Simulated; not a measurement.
# H on Pt(100): change of the work function, part 2 of 4

Aim: the work function of Pt(100) at several coverages of H (hollow site), and the dipole that each adsorbate carries.

Plane-wave DFT, PBE, built-in PAW.

So far, work function, upper face (eV): step 2 (the clean slab) 5.66.

### 3. The covered slab, k-mesh 4×4×1, coverage 0.111 ML

System of this step: HPt36 (H/Pt(100)). The cell holds 37 atoms: 36 Pt and 1 H. Cell: a = 8.316 Å, b = 8.316 Å, c = 24.538 Å, α = 90.0°, β = 90.0°, γ = 90.0°. Vacuum lies along c.

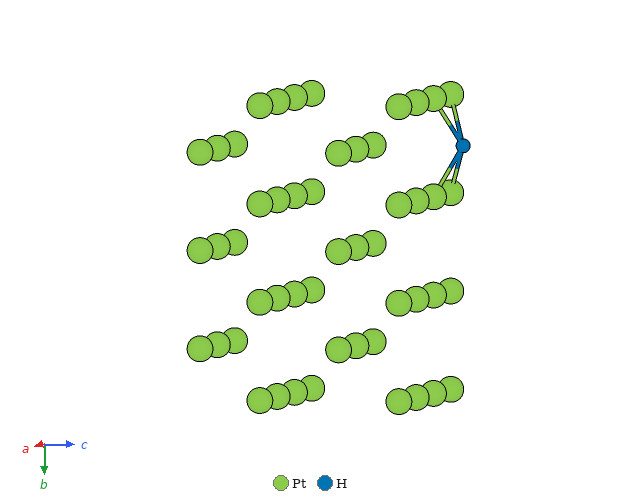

The cell of this step (platinum green, hydrogen blue). Bonds to atoms that aren't drawn are left out. Some periodic images of atoms are drawn too.

The clean slab as it ended is repeated in the plane and the adsorbate is set on one face; the cell's size fixes the coverage, and the k-mesh shrinks with it to keep the sampling density about even. Adsorbate and upper layers relax, since the dipole depends on the height.

The input, input.yaml:

```yaml
crystal:
  lattice:
    - [8.3155757469, 0.0, 0.0]
    - [0.0, 8.3155757469, 0.0]
    - [0.0, 0.0, 24.5384938827]
  atoms:
    - { symbol: Pt, position: [0.1666666667, 0.1666666667, 0.3667706764] }
    - { symbol: Pt, position: [0.0, 0.0, 0.4466451793] }
    - { symbol: Pt, position: [0.1666666667, 0.1666666667, 0.5283559097] }
    - { symbol: Pt, position: [0.0, 0.0, 0.6087779451] }
    - { symbol: Pt, position: [0.1666666667, 0.5, 0.3667706764] }
    - { symbol: Pt, position: [0.0, 0.3333333333, 0.4466451793] }
    - { symbol: Pt, position: [0.1666666667, 0.5, 0.5283559097] }
    - { symbol: Pt, position: [0.0, 0.3333333333, 0.6087779451] }
    - { symbol: Pt, position: [0.1666666667, 0.8333333333, 0.3667706764] }
    - { symbol: Pt, position: [0.0, 0.6666666667, 0.4466451793] }
    - { symbol: Pt, position: [0.1666666667, 0.8333333333, 0.5283559097] }
    - { symbol: Pt, position: [0.0, 0.6666666667, 0.6087779451] }
    - { symbol: Pt, position: [0.5, 0.1666666667, 0.3667706764] }
    - { symbol: Pt, position: [0.3333333333, 0.0, 0.4466451793] }
    - { symbol: Pt, position: [0.5, 0.1666666667, 0.5283559097] }
    - { symbol: Pt, position: [0.3333333333, 0.0, 0.6087779451] }
    - { symbol: Pt, position: [0.5, 0.5, 0.3667706764] }
    - { symbol: Pt, position: [0.3333333333, 0.3333333333, 0.4466451793] }
    - { symbol: Pt, position: [0.5, 0.5, 0.5283559097] }
    - { symbol: Pt, position: [0.3333333333, 0.3333333333, 0.6087779451] }
    - { symbol: Pt, position: [0.5, 0.8333333333, 0.3667706764] }
    - { symbol: Pt, position: [0.3333333333, 0.6666666667, 0.4466451793] }
    - { symbol: Pt, position: [0.5, 0.8333333333, 0.5283559097] }
    - { symbol: Pt, position: [0.3333333333, 0.6666666667, 0.6087779451] }
    - { symbol: Pt, position: [0.8333333333, 0.1666666667, 0.3667706764] }
    - { symbol: Pt, position: [0.6666666667, 0.0, 0.4466451793] }
    - { symbol: Pt, position: [0.8333333333, 0.1666666667, 0.5283559097] }
    - { symbol: Pt, position: [0.6666666667, 0.0, 0.6087779451] }
    - { symbol: Pt, position: [0.8333333333, 0.5, 0.3667706764] }
    - { symbol: Pt, position: [0.6666666667, 0.3333333333, 0.4466451793] }
    - { symbol: Pt, position: [0.8333333333, 0.5, 0.5283559097] }
    - { symbol: Pt, position: [0.6666666667, 0.3333333333, 0.6087779451] }
    - { symbol: Pt, position: [0.8333333333, 0.8333333333, 0.3667706764] }
    - { symbol: Pt, position: [0.6666666667, 0.6666666667, 0.4466451793] }
    - { symbol: Pt, position: [0.8333333333, 0.8333333333, 0.5283559097] }
    - { symbol: Pt, position: [0.6666666667, 0.6666666667, 0.6087779451] }
    - { symbol: H, position: [0.1666666667, 0.1666666667, 0.6332293236] }
kpoints:
  mp_grid: { grid: [4, 4, 1] }
hamiltonian:
  xc: pbe
scf:
  occupations: { method: fermi_dirac, width: 0.1 }
  convergence: { dr2_threshold: 1.0e-08 }
efield:
  axis: 3
  dipole_correction: true
  ramp_position: 0.97
  ramp_width: 0.06
relax:
  f_tol: 0.02
  max_steps: 60
  constraints:
    - { sites: [0, 1, 4, 5, 8, 9, 12, 13, 16, 17, 20, 21, 24, 25, 28, 29, 32, 33] }
output:
  write_potential: true
  write_density: true
  volumetric_format: npy
```

The run is started by

```
$ dft run input.yaml --threads 4 --pin off --max-ram 16384MiB --backend cpu --events-out ev --progress --plain --runs-dir out
```

Numbers of over 12 decimals in the logs are rounded to 6 here.

The program printed:

```text
[...]
Crystal: 37 atoms, lattice volume = 1696.807 Å³
Basis set: ecut = 420 eV, 33107 PW (Γ), exchange–correlation on 120×120×360 points (8 copies of the dense FFT grid, shifted against one another)
Bands: 390, of which v1, the nominal top of the filled ones, is band 325 counted from 1 (324 counted from 0)
Symmetry: 8 space group operations
[...]
k-points: 6 of 16
[...]
SCF iter   1: F=—  HF=-450830.405252 eV  |F-HF|=—  |Δ(HF+E_count)|=         —  Δρ=7.69e-3  dr2=6.45e0  ethr=1.77e-3  p=-0.011 e·Å  D=-1.15e-3 V/Å  ΔV_dip=0.03 eV  dr2_dipole=2.71e-1  V_vac-E_F(+/−)=5.21/5.18 eV  ⟨swp⟩=7.2  Hψ=9774  notcnv=0  defer=107
[...]
SCF iter  12: F=-450830.126856 eV  HF=-450830.126856 eV  |F-HF|=4.59e-8  |Δ(HF+E_count)|=   4.35e-8  Δρ=4.89e-7  dr2=6.89e-9  ethr=1.54e-12  p=0.002 e·Å  D=2.54e-4 V/Å  ΔV_dip=-0.01 eV  dr2_dipole=2.23e-12  V_vac-E_F(+/−)=5.65/5.66 eV  ⟨swp⟩=8.0  Hψ=16386  notcnv=0
SCF 1 converged in 12 iterations: F = -450830.126856 eV  dr2 = 6.89e-9
[...]
relax step   1: F+E_penalty+E_count = -450830.12685597 eV  Δ(F+E_penalty+E_count) = +0.000e0 eV  max|allowed force component| = 5.453e-1 eV/Å  Δτ_max = 0.0000 Å  (12 SCF iters, accepted)
[...]
SCF iter  11: F=-450830.134249 eV  HF=-450830.134249 eV  |F-HF|=3.75e-8  |Δ(HF+E_count)|=   9.98e-8  Δρ=5.61e-7  dr2=8.65e-9  ethr=1.54e-12  p=-0.002 e·Å  D=-1.86e-4 V/Å  ΔV_dip=0.00 eV  dr2_dipole=1.12e-10  V_vac-E_F(+/−)=5.66/5.66 eV  ⟨swp⟩=8.0  Hψ=15700  notcnv=0
SCF 2 converged in 11 iterations: F = -450830.134249 eV  dr2 = 8.65e-9
[...]
relax step   2: F+E_penalty+E_count = -450830.13424925 eV  Δ(F+E_penalty+E_count) = -7.393e-3 eV  max|allowed force component| = 3.997e-1 eV/Å  Δτ_max = 0.0760 Å  (11 SCF iters, accepted)
SCF iter   1: F=—  HF=-450830.158157 eV  |F-HF|=—  |Δ(HF+E_count)|=         —  Δρ=1.39e-3  dr2=1.41e-1  ethr=2.04e-4  p=-0.002 e·Å  D=-1.86e-4 V/Å  ΔV_dip=0.00 eV  dr2_dipole=3.72e-2  V_vac-E_F(+/−)=5.66/5.65 eV  ⟨swp⟩=2.8  Hψ=4056  notcnv=0  defer=198
[...]
SCF iter  11: F=-450830.151997 eV  HF=-450830.151997 eV  |F-HF|=1.22e-8  |Δ(HF+E_count)|=   4.02e-8  Δρ=1.75e-7  dr2=6.41e-10  ethr=1.54e-12  p=0.001 e·Å  D=6.62e-5 V/Å  ΔV_dip=-0.00 eV  dr2_dipole=2.64e-11  V_vac-E_F(+/−)=5.66/5.66 eV  ⟨swp⟩=8.2  Hψ=13606  notcnv=0
SCF 3 converged in 11 iterations: F = -450830.151997 eV  dr2 = 6.41e-10
[...]
relax step   3: F+E_penalty+E_count = -450830.15199677 eV  Δ(F+E_penalty+E_count) = -1.775e-2 eV  max|allowed force component| = 2.068e-2 eV/Å  Δτ_max = 0.0552 Å  (11 SCF iters, accepted)
SCF iter   1: F=—  HF=-450830.153455 eV  |F-HF|=—  |Δ(HF+E_count)|=         —  Δρ=8.75e-5  dr2=1.61e-4  ethr=3.44e-6  p=0.001 e·Å  D=6.62e-5 V/Å  ΔV_dip=-0.00 eV  dr2_dipole=4.15e-6  V_vac-E_F(+/−)=5.66/5.66 eV  ⟨swp⟩=2.0  Hψ=3824  notcnv=0  defer=198
[...]
SCF iter   7: F=-450830.152146 eV  HF=-450830.152146 eV  |F-HF|=2.62e-8  |Δ(HF+E_count)|=   4.49e-8  Δρ=4.05e-7  dr2=7.12e-9  ethr=1.54e-12  p=0.001 e·Å  D=6.04e-5 V/Å  ΔV_dip=-0.00 eV  dr2_dipole=6.19e-12  V_vac-E_F(+/−)=5.66/5.66 eV  ⟨swp⟩=9.0  Hψ=15134  notcnv=0
SCF 4 converged in 7 iterations: F = -450830.152146 eV  dr2 = 7.12e-9
relax step   4: F+E_penalty+E_count = -450830.15214608 eV  Δ(F+E_penalty+E_count) = -1.493e-4 eV  max|allowed force component| = 3.238e-3 eV/Å  Δτ_max = 0.0102 Å  (7 SCF iters, accepted)
NSCF: frozen V_eff on 6 k-points
[...]
SCF converged after 7 iterations
Free energy (F): -450830.152146 eV
[...]
Internal energy: -450828.099936 eV  (E = F + TS)
E sigma→0 (E₀):  -450829.126041 eV
Entropy (-TS):   -2.052210 eV (-55.465 meV/atom)
Fermi energy:    3.613142 eV
Dipole field:    D = 0.000062 V/Å  (p = 0.000577 e·Å, saw-weighted, corrected)
Work function:   Φ+ = 5.6553 eV   Φ− = 5.6568 eV
[...]
--- Forces (eV/Å), atoms counted from 1 ---
  atom   1  Pt     0.00000000     0.00000000    -0.09417439
  atom   2  Pt    -0.05415085    -0.05415085     0.06546691
  atom   3  Pt    -0.00000000     0.00000000     0.00103976
  atom   4  Pt     0.00323835     0.00323835     0.00162950
  atom   5  Pt     0.00000000     0.00784412    -0.10029071
  atom   6  Pt    -0.05415085     0.05415085     0.06546691
  atom   7  Pt     0.00000000    -0.00065085     0.00081408
  atom   8  Pt     0.00323835    -0.00323835     0.00162950
  atom   9  Pt     0.00000000    -0.00784412    -0.10029071
  atom  10  Pt    -0.05634683     0.00000000     0.10140433
  atom  11  Pt     0.00000000     0.00065085     0.00081408
  atom  12  Pt     0.00019150     0.00000000    -0.00160027
  atom  13  Pt     0.00784412     0.00000000    -0.10029071
  atom  14  Pt     0.05415085    -0.05415085     0.06546691
  atom  15  Pt    -0.00065085     0.00000000     0.00081408
  atom  16  Pt    -0.00323835     0.00323835     0.00162950
  atom  17  Pt    -0.01161426    -0.01161426    -0.07481617
  atom  18  Pt     0.05415085     0.05415085     0.06546691
  atom  19  Pt    -0.00052206    -0.00052206     0.00013505
  atom  20  Pt    -0.00323835    -0.00323835     0.00162950
  atom  21  Pt    -0.01161426     0.01161426    -0.07481617
  atom  22  Pt     0.05634683     0.00000000     0.10140433
  atom  23  Pt    -0.00052206     0.00052206     0.00013505
  atom  24  Pt    -0.00019150     0.00000000    -0.00160027
  atom  25  Pt    -0.00784412     0.00000000    -0.10029071
  atom  26  Pt     0.00000000    -0.05634683     0.10140433
  atom  27  Pt     0.00065085     0.00000000     0.00081408
  atom  28  Pt     0.00000000     0.00019150    -0.00160027
  atom  29  Pt     0.01161426    -0.01161426    -0.07481617
  atom  30  Pt     0.00000000     0.05634683     0.10140433
  atom  31  Pt     0.00052206    -0.00052206     0.00013505
  atom  32  Pt     0.00000000    -0.00019150    -0.00160027
  atom  33  Pt     0.01161426     0.01161426    -0.07481617
  atom  34  Pt    -0.00000000     0.00000000     0.12436208
  atom  35  Pt     0.00052206     0.00052206     0.00013505
  atom  36  Pt    -0.00000000     0.00000000    -0.00068606
  atom  37  H      0.00000000     0.00000000    -0.00151365
  max |Σ_I F_I| component: 1.36e-6 eV/Å
--- Band table (eV; the first three rows and the last of 6) ---
  k-point 0: bands = [... 321 lower, 3.2766, 3.3027, 3.5192, 3.5333, 3.5333, 3.5488, 3.5803, 3.6743, ... 61 higher]
  k-point 1: bands = [... 321 lower, 3.5217, 3.5290, 3.5953, 3.5957, 3.6144, 3.6253, 3.6339, 3.6466, ... 61 higher]
  k-point 2: bands = [... 321 lower, 3.5340, 3.5660, 3.5947, 3.6073, 3.6073, 3.6116, 3.6191, 3.7604, ... 61 higher]
  k-point 5: bands = [... 321 lower, 3.6288, 3.6306, 3.6454, 3.7616, 3.7616, 3.7767, 3.7776, 4.1415, ... 61 higher]
--- Relaxed structure (4 steps of the walk, 4 accepted, 0 SCFs on fresh bases) ---
  F+E_penalty+E_count = -450830.15214608 eV   max|allowed force component| = 3.238e-3 eV/Å
  atoms:
    - { symbol: Pt, position: [0.166667, 0.166667, 0.366771] }
    - { symbol: Pt, position: [1.6666659794015238e-11, 1.6666659794015238e-11, 0.4466451793] }
    - { symbol: Pt, position: [0.166667, 0.166667, 0.526987] }
    - { symbol: Pt, position: [0.000528078, 0.000528078, 0.610114] }
    - { symbol: Pt, position: [0.166667, 0.500000, 0.366771] }
    - { symbol: Pt, position: [1.6666659794015238e-11, 0.333333, 0.4466451793] }
    - { symbol: Pt, position: [0.166667, 0.500143, 0.528419] }
    - { symbol: Pt, position: [0.000528078, 0.332805, 0.610114] }
    - { symbol: Pt, position: [0.166667, 0.833333, 0.366771] }
    - { symbol: Pt, position: [1.6666659794015238e-11, 0.666667, 0.4466451793] }
    - { symbol: Pt, position: [0.166667, 0.833190, 0.528419] }
    - { symbol: Pt, position: [3.628586002687621e-5, 0.666667, 0.608877] }
    - { symbol: Pt, position: [0.500000, 0.166667, 0.366771] }
    - { symbol: Pt, position: [0.333333, 1.6666659794015238e-11, 0.4466451793] }
    - { symbol: Pt, position: [0.500143, 0.166667, 0.528419] }
    - { symbol: Pt, position: [0.332805, 0.000528078, 0.610114] }
    - { symbol: Pt, position: [0.500000, 0.500000, 0.366771] }
    - { symbol: Pt, position: [0.333333, 0.333333, 0.4466451793] }
    - { symbol: Pt, position: [0.499406, 0.499406, 0.528773] }
    - { symbol: Pt, position: [0.332805, 0.332805, 0.610114] }
    - { symbol: Pt, position: [0.500000, 0.833333, 0.366771] }
    - { symbol: Pt, position: [0.333333, 0.666667, 0.4466451793] }
    - { symbol: Pt, position: [0.499406, 0.833927, 0.528773] }
    - { symbol: Pt, position: [0.333297, 0.666667, 0.608877] }
    - { symbol: Pt, position: [0.833333, 0.166667, 0.366771] }
    - { symbol: Pt, position: [0.666667, 1.6666659794015238e-11, 0.4466451793] }
    - { symbol: Pt, position: [0.833190, 0.166667, 0.528419] }
    - { symbol: Pt, position: [0.666667, 3.628586002687621e-5, 0.608877] }
    - { symbol: Pt, position: [0.833333, 0.500000, 0.366771] }
    - { symbol: Pt, position: [0.666667, 0.333333, 0.4466451793] }
    - { symbol: Pt, position: [0.833927, 0.499406, 0.528773] }
    - { symbol: Pt, position: [0.666667, 0.333297, 0.608877] }
    - { symbol: Pt, position: [0.833333, 0.833333, 0.366771] }
    - { symbol: Pt, position: [0.666667, 0.666667, 0.4466451793] }
    - { symbol: Pt, position: [0.833927, 0.833927, 0.528773] }
    - { symbol: Pt, position: [0.666667, 0.666667, 0.608900] }
    - { symbol: H, position: [0.166667, 0.166667, 0.634497] }
```

It took 12 min on 4 threads of Arm Neoverse V1, shared host; peak memory 11 GiB.

Step by step:

```tsv
step	energy less that of the first step (eV)	largest force component (eV/Å)
1	0.0000	0.5453
2	-0.0074	0.3997
3	-0.0251	0.0207
4	-0.0253	0.0032
```

The run keeps the 8 symmetry operations that it works with, so distortions that break them were not tested.

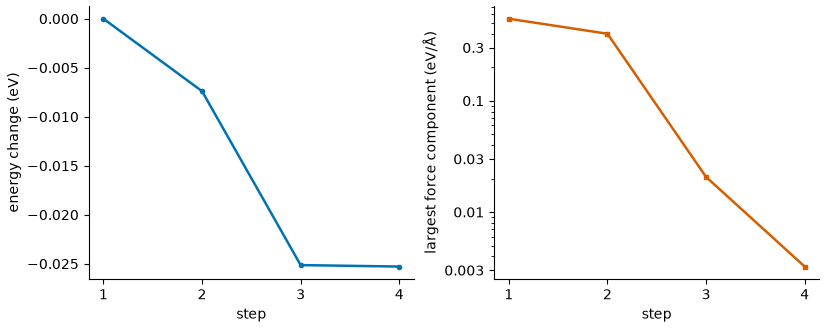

Energy and largest force along the relaxation.

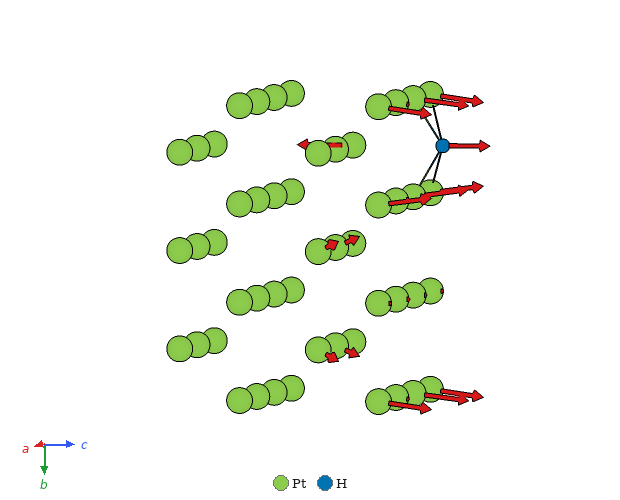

Displacements in the relaxation, exaggerated; the longest in the cell stands for 0.03 Å. Bonds to atoms that aren't drawn are left out. Some periodic images of atoms are drawn too.

The atoms that moved most (Å):

```tsv
atom	dx	dy	dz	length
Pt3	0.000	0.000	-0.034	0.034
Pt20	-0.004	-0.004	0.033	0.033
Pt8	0.004	-0.004	0.033	0.033
Pt16	-0.004	0.004	0.033	0.033
Pt4	0.004	0.004	0.033	0.033
H37	0.000	0.000	0.031	0.031
Pt35	0.005	0.005	0.010	0.012
Pt31	0.005	-0.005	0.010	0.012
```

Final coordinates:

```
Pt H
1.0
     8.31558    0.00000    0.00000
     0.00000    8.31558    0.00000
     0.00000    0.00000   24.53849
Pt H
36 1
Direct
  0.16667 0.16667 0.36677
  0.00000 0.00000 0.44665
  0.16667 0.16667 0.52699
  0.00053 0.00053 0.61011
  0.16667 0.50000 0.36677
  0.00000 0.33333 0.44665
  0.16667 0.50014 0.52842
  0.00053 0.33281 0.61011
  0.16667 0.83333 0.36677
  0.00000 0.66667 0.44665
  0.16667 0.83319 0.52842
  0.00004 0.66667 0.60888
  0.50000 0.16667 0.36677
  0.33333 0.00000 0.44665
  0.50014 0.16667 0.52842
  0.33281 0.00053 0.61011
  0.50000 0.50000 0.36677
  0.33333 0.33333 0.44665
  0.49941 0.49941 0.52877
  0.33281 0.33281 0.61011
  0.50000 0.83333 0.36677
  0.33333 0.66667 0.44665
  0.49941 0.83393 0.52877
  0.33330 0.66667 0.60888
  0.83333 0.16667 0.36677
  0.66667 0.00000 0.44665
  0.83319 0.16667 0.52842
  0.66667 0.00004 0.60888
  0.83333 0.50000 0.36677
  0.66667 0.33333 0.44665
  0.83393 0.49941 0.52877
  0.66667 0.33330 0.60888
  0.83333 0.83333 0.36677
  0.66667 0.66667 0.44665
  0.83393 0.83393 0.52877
  0.66667 0.66667 0.60890
  0.16667 0.16667 0.63450
```

This step gave:

| Property | Result |
| --- | --- |
| energy at zero smearing | -450829.1260 eV |
| dipole along the normal | 5.77e-4 e·Å |

Running mean over 1.96 Å of the planar mean; the ramp of the sawtooth is left out. The electron's electrostatic potential energy less the Fermi level by z:

```tsv
z (Å)	electron's electrostatic potential energy less the Fermi level (eV)
3	5.66
4	5.66
5	5.65
6	5.62
7	4.95
8	-3.03
9	-11.3
10	-12.0
11	-12.1
12	-11.7
13	-12.1
14	-11.6
15	-11.3
16	-2.60
17	5.02
18	5.62
19	5.65
20	5.66
21	5.66
```

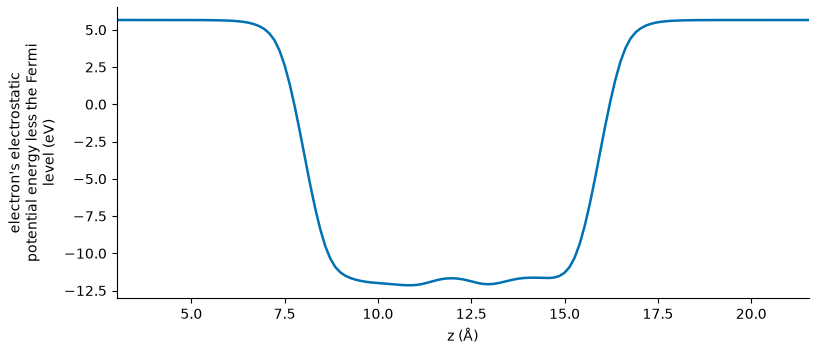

Electron's electrostatic potential energy less the Fermi level, plotted against z.

The relaxation took 4 steps and lowered the energy by 0.025 eV; the largest force on the free atoms ends at 0.0032 eV/Å.

The covered face has 5.66 eV, +0.00 eV against the clean one; the bare back face has moved by +0.00 eV, a measure of how thin the slab is.

[end of part 2 of 4]

[Logs are printed without paths, hosts, clocks, repeated set-up lines and the standing remarks that a program may print on its own settings, such as how far it seeks lower states.]

[Hosts, paths, dates, database ids (printed as entryN), source tags and the programs' standing remarks are cut or masked in the printed files.]

[Maps of the electrostatic potential energy from the program leave out the sawtooth potential of an applied field or a dipole correction, so their vacuum need not be flat; planar profiles and work functions include it.]
